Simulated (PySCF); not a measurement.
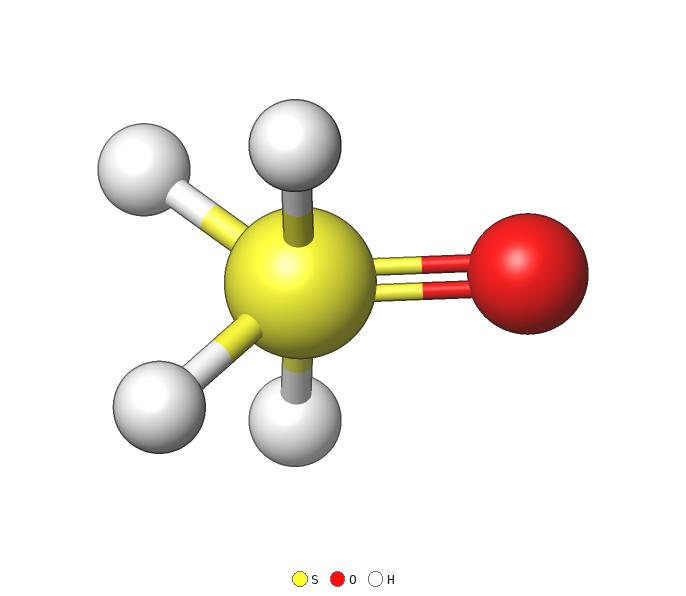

The picture shows a molecular structure as a ball-and-stick model.

Computed geometry: PBE0/def2-TZVP optimisation.

**Which formula does it have?**

H₄OS, 6 atoms: 4 hydrogen, 1 oxygen and 1 sulfur.

**Write the SMILES.**

O=[SH4]

More results for the same structure follow; atom numbers are the same in all pictures, views and colours differ.

**Symmetry**

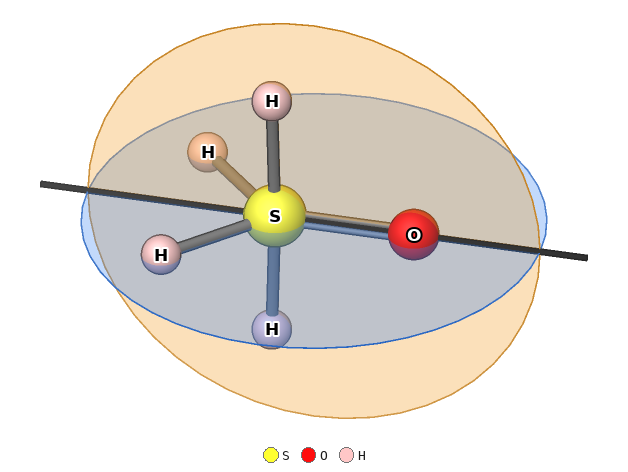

All proper rotation axes (lines) and mirror planes (discs) of the structure are drawn in. Distant atoms are faded towards the background colour.

**What is the order of each axis, and which point group results?**

It has 1 C2 axis and 2 mirror planes. Point group C2v. The group has 4 operations. The geometry is achiral, and symmetry allows a dipole moment.

**Vibrations**

Harmonic vibrations computed with RKS-based PBE0, S def2-TZVP, O def2-TZVP, H def2-TZVP; non-relativistic; density fitting (PySCF 2.14.0) at a stationary point of the same level.

**List the wavenumbers.**

12 modes: 484, 1001, 1077, 1196, 1204, 1366, 1441, 1498, 2203, 2245, 2397, 2427 cm⁻¹.

**Charges**

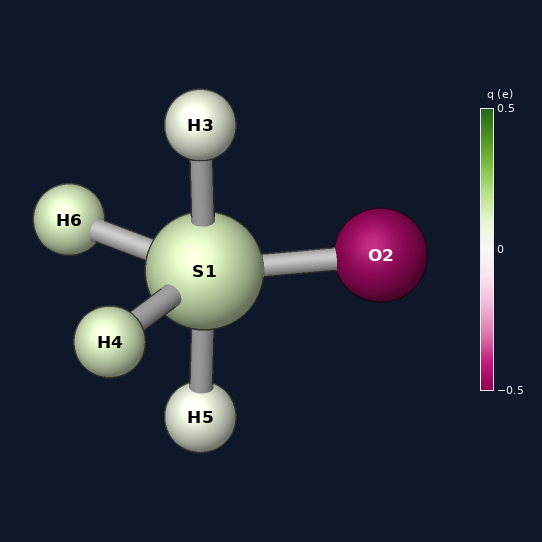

Atoms are coloured by their Mulliken charges. Level of theory: RKS-based PBE0, S def2-TZVP, O def2-TZVP, H def2-TZVP; non-relativistic; density fitting (PySCF 2.14.0).

Give the Mulliken charges atom by atom.

```csv
atom,value (e)
S1,0.13
O2,−0.47
H3,0.06
H4,0.11
H5,0.06
H6,0.11
```

**Bond orders**

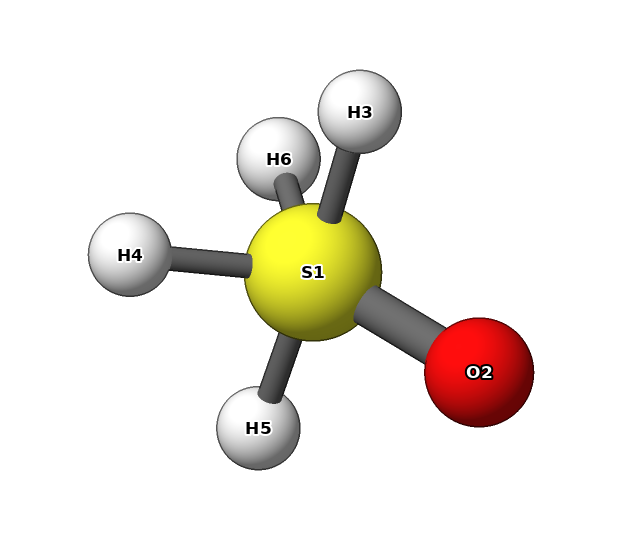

The thickness of each stick grows with its Mayer bond order. Method: PBE0/def2-TZVP (PySCF 2.14.0).

List the Mayer bond orders of S1–O2, S1–H3, S1–H4 (one bond of each equivalent set).

| bond | Mayer order | length (Å) |
| --- | --- | --- |
| S1–O2 | 1.70 | 1.468 |
| S1–H3 | 0.86 | 1.399 |
| S1–H4 | 0.84 | 1.379 |

Mulliken values depend strongly on the basis set and can even reverse the polarity of a bond.
